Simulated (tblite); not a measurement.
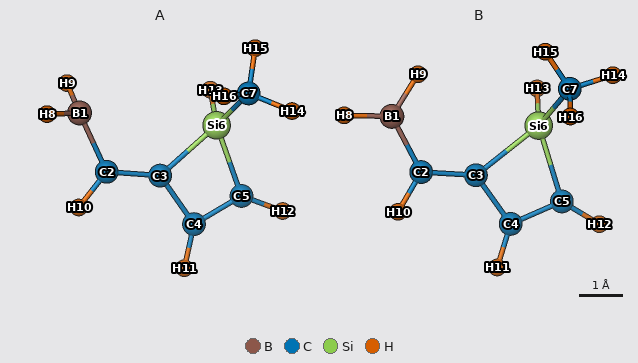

Two geometries of C5H9BSi, drawn at one scale. One is the start of a relaxation, the other its converged end. A ball-and-stick model, seen at a tilt.

Theory: tblite, GFN2-xTB geometry optimisation, gas phase. 

Which one is relaxed?

Structure B is the relaxed one. After 138 geometry steps the energy has fallen by 0.993 eV. H9 moves most after the best rigid fit: 1.14 Å. By element the largest moves are H 1.14 Å, B 0.18 Å, C 0.14 Å, Si 0.10 Å. Some distances before and after: C3–Si6 1.801 → 1.915 Å, C5–Si6 1.819 → 1.907 Å, B1–C2 1.583 → 1.527 Å, Si6–C7 1.842 → 1.895 Å. Bond angles that change, for instance: C3–C4–C5 96.4° → 104.0°, Si6–C5–H12 131.3° → 138.8°, C3–C2–H10 123.7° → 116.4°. Among other motions, torsion angles change about Si6–C7 by about 55°.

Cost: the GFN2-xTB geometry optimisation behind this (16 atoms in its input) took 1 s on one thread of AMD EPYC 7B13, with a peak memory of 0.18 GiB. The host was shared, so the time is rough.
